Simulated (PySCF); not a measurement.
# AlPH3Cl3: geometry relaxation

The run: geometry relaxation of AlPH3Cl3. Method and program: PBE0-D3(BJ)/def2-SVPD geometry optimisation, gas phase (PySCF 2.14.0).

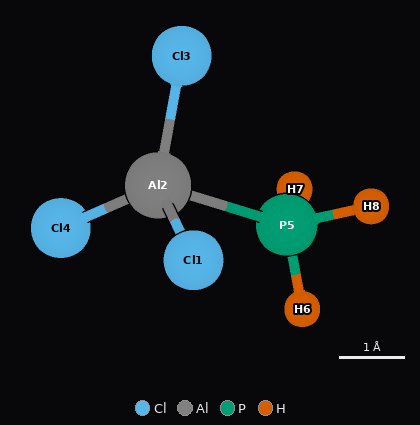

*The structure as given in the input (ball-and-stick view, seen at a tilt; atoms are numbered from 1 in the order of the input). Sticks mark near contacts.*

Bond lengths as drawn: Al–Cl 2.01 to 2.06 Å, Al–P 2.60 Å and H–P 1.38 to 1.40 Å.

## Input
```
{"job": {"xc": "PBE0", "basis": "def2-SVPD", "d3": "d3bj", "grid": 2, "kind": "geom", "shake": 0.01}, "charge": 0, "multiplicity": 1, "parts": [{"atoms": "0-3", "charge": 0, "multiplicity": 1}, {"atoms": "4-7", "charge": 0, "multiplicity": 1}]}
Cl     1.213781     0.502199    -1.613003
Al    -0.047720     0.150508    -0.029086
Cl     0.612994     0.596781     1.845713
Cl    -1.454322    -1.275552    -0.243579
P     -1.581027     2.235295    -0.322651
H     -2.279829     2.446963    -1.489001
H     -2.629045     2.491265     0.537191
H     -1.012099     3.512018    -0.249877
```

The first line tells a small driver script what to run in PySCF; the rest is the geometry in Å.

Launched with:
```bash
OMP_NUM_THREADS=1 python <driver script> task.json out
```

## Output
```
step   0  E = -1965.12201585  max force = 0.029807
step   1  E = -1965.13305643  max force = 0.011754
step   2  E = -1965.13358504  max force = 0.002669
step   3  E = -1965.13362658  max force = 0.000879
step   4  E = -1965.13363253  max force = 0.000467
step   5  E = -1965.13363261  max force = 0.000331
optimisation converged
```

## Trajectory as extended XYZ (Å, eV, eV/Å), 6 frames, from step=0 to step=5
```
8
Properties=species:S:1:pos:R:3:forces:R:3 step=0 energy=-53473.69375
Cl    1.2138    0.5022   -1.6130    0.7801   0.1839  -0.9211
Al   -0.0477    0.1505   -0.0291   -0.1333   1.2889  -0.3525
Cl    0.6130    0.5968    1.8457    0.5659   0.2905   1.4771
Cl   -1.4543   -1.2755   -0.2436   -1.4089  -1.5327  -0.2103
P    -1.5810    2.2353   -0.3226    0.9395  -0.4376   0.2094
H    -2.2798    2.4470   -1.4890   -0.4518  -0.0471  -0.9705
H    -2.6290    2.4913    0.5372   -0.6733  -0.0506   0.7143
H    -1.0121    3.5120   -0.2499    0.3817   0.3046   0.0538
8
Properties=species:S:1:pos:R:3:forces:R:3 step=1 energy=-53473.99418
Cl    1.1863    0.5296   -1.5890   -0.0466  -0.0331   0.0876
Al   -0.1787    0.2392    0.0253    0.3470  -0.2042  -0.0028
Cl    0.5479    0.6302    1.9888   -0.0263  -0.0126  -0.0676
Cl   -1.6070   -1.3131   -0.1848   -0.0402  -0.0239  -0.0090
P    -1.5592    2.1863   -0.3029   -0.5118   0.6044  -0.0481
H    -2.2615    2.3357   -1.5314    0.1247  -0.1025   0.1156
H    -2.6301    2.3823    0.6134    0.1357  -0.0690  -0.0797
H    -0.9351    3.4603   -0.2224    0.0175  -0.1592   0.0040
8
Properties=species:S:1:pos:R:3:forces:R:3 step=2 energy=-53474.00856
Cl    1.2050    0.5091   -1.5799   -0.0486  -0.0140   0.0617
Al   -0.1667    0.2261    0.0253    0.1372  -0.0050  -0.0264
Cl    0.5608    0.6139    1.9864   -0.0286  -0.0029  -0.0441
Cl   -1.5994   -1.3238   -0.1875   -0.0238   0.0082  -0.0078
P    -1.5794    2.2111   -0.3032   -0.1031   0.0765   0.0233
H    -2.2690    2.3428   -1.5322    0.0246  -0.0326  -0.0028
H    -2.6440    2.3985    0.6113    0.0159  -0.0159  -0.0040
H    -0.9447    3.4728   -0.2231    0.0263  -0.0144   0.0001
8
Properties=species:S:1:pos:R:3:forces:R:3 step=3 energy=-53474.00969
Cl    1.2072    0.5075   -1.5791   -0.0150  -0.0091   0.0325
Al   -0.1606    0.2253    0.0249    0.0452   0.0280  -0.0213
Cl    0.5559    0.6142    1.9875   -0.0067  -0.0041  -0.0150
Cl   -1.6029   -1.3156   -0.1928   -0.0164  -0.0015  -0.0064
P    -1.5821    2.2136   -0.3008   -0.0104  -0.0120   0.0223
H    -2.2654    2.3353   -1.5332    0.0025  -0.0069  -0.0115
H    -2.6464    2.3974    0.6129   -0.0040   0.0009   0.0020
H    -0.9428    3.4727   -0.2224    0.0047   0.0047  -0.0026
8
Properties=species:S:1:pos:R:3:forces:R:3 step=4 energy=-53474.00986
Cl    1.2133    0.5061   -1.5737    0.0008  -0.0038   0.0081
Al   -0.1584    0.2268    0.0244    0.0087   0.0240  -0.0091
Cl    0.5550    0.6128    1.9874   -0.0005  -0.0039   0.0042
Cl   -1.6072   -1.3083   -0.1984   -0.0104  -0.0031  -0.0051
P    -1.5835    2.2138   -0.2990    0.0142  -0.0239   0.0098
H    -2.2632    2.3298   -1.5341   -0.0022   0.0013  -0.0045
H    -2.6492    2.3963    0.6132   -0.0045   0.0033  -0.0008
H    -0.9441    3.4732   -0.2227   -0.0061   0.0061  -0.0026
8
Properties=species:S:1:pos:R:3:forces:R:3 step=5 energy=-53474.00986
Cl    1.2209    0.5050   -1.5674    0.0099   0.0006  -0.0066
Al   -0.1561    0.2291    0.0247   -0.0105   0.0107   0.0037
Cl    0.5531    0.6099    1.9897    0.0018  -0.0037   0.0117
Cl   -1.6113   -1.2999   -0.2049   -0.0039  -0.0028  -0.0035
P    -1.5836    2.2132   -0.2980    0.0170  -0.0136  -0.0031
H    -2.2608    2.3241   -1.5352   -0.0026   0.0028   0.0010
H    -2.6516    2.3942    0.6118   -0.0022   0.0010  -0.0017
H    -0.9479    3.4748   -0.2238   -0.0096   0.0050  -0.0014
```

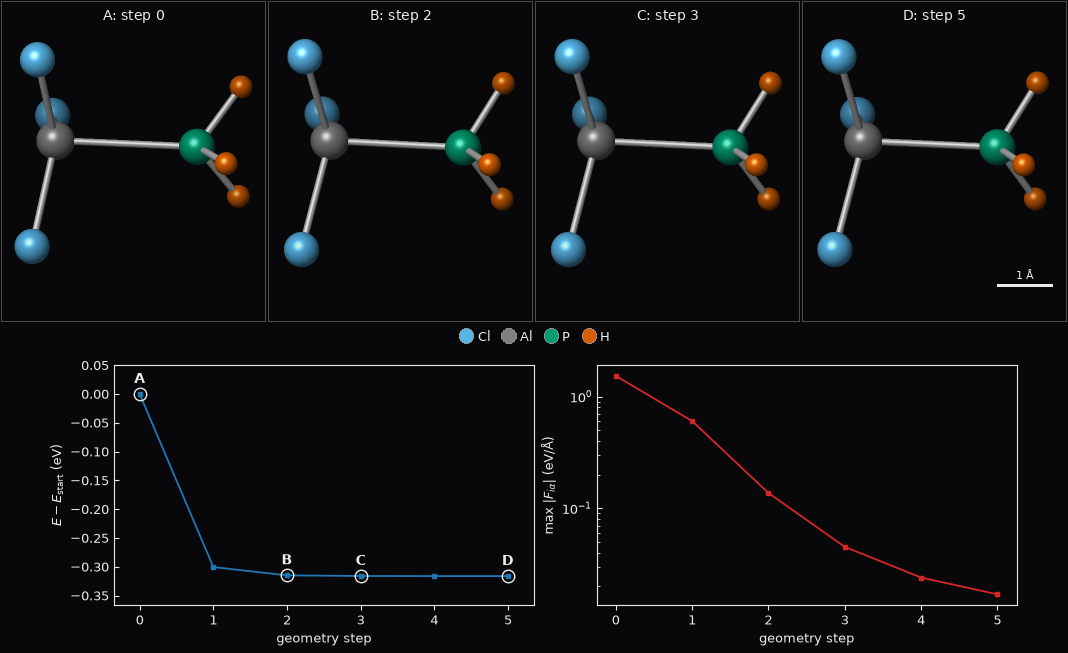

*Frames of the relaxation (ball-and-stick view, seen at a tilt) above the curves, on which the letters mark them (steps are counted from 0).*

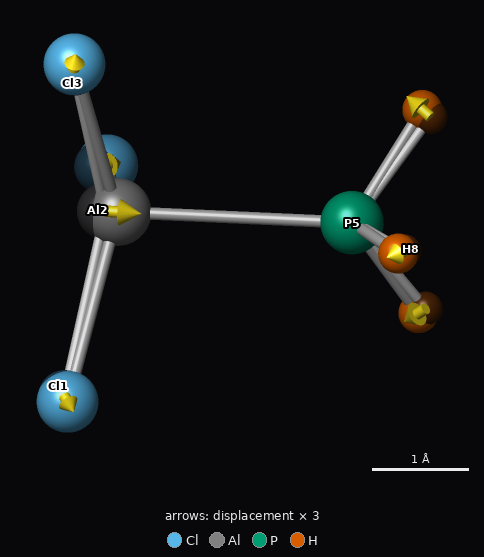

*Start (faint) and end (solid) with the displacements as yellow arrows, magnified 3 times (ball-and-stick view, seen at a tilt). The two geometries are laid on each other by the best rigid fit.*

Over 5 geometry steps the energy falls by 0.316 eV. The largest force component goes from 1.5 to 0.017 eV/Å. The atom that moves furthest after the best rigid fit is Al2 (0.13 Å). By element the largest moves are Al 0.13 Å, H 0.11 Å, Cl 0.11 Å, P 0.02 Å. Among the contacts that change: Al2–P5 2.605 → 2.465 Å, Al2–Cl4 2.014 → 2.123 Å, Al2–Cl3 2.037 → 2.124 Å, Cl1–Al2 2.055 → 2.123 Å. Among the angles that change: H6–P5–H8 96.3° → 101.0°, Al2–P5–H7 121.7° → 117.1°, H6–P5–H7 96.5° → 101.0°. (Atoms are counted from 1 in the order of the input.)

## Results in brief

- outcome: converged
- total energy: −1965.133633 hartree
- dipole moment: 5.83 D
- point group: C3v
- hardware: 1 CPU thread, shared host
- wall time: 64 s
- peak memory: 0.68 GiB

Hardware used: one thread of Arm Neoverse V2. The machine was shared with other jobs.
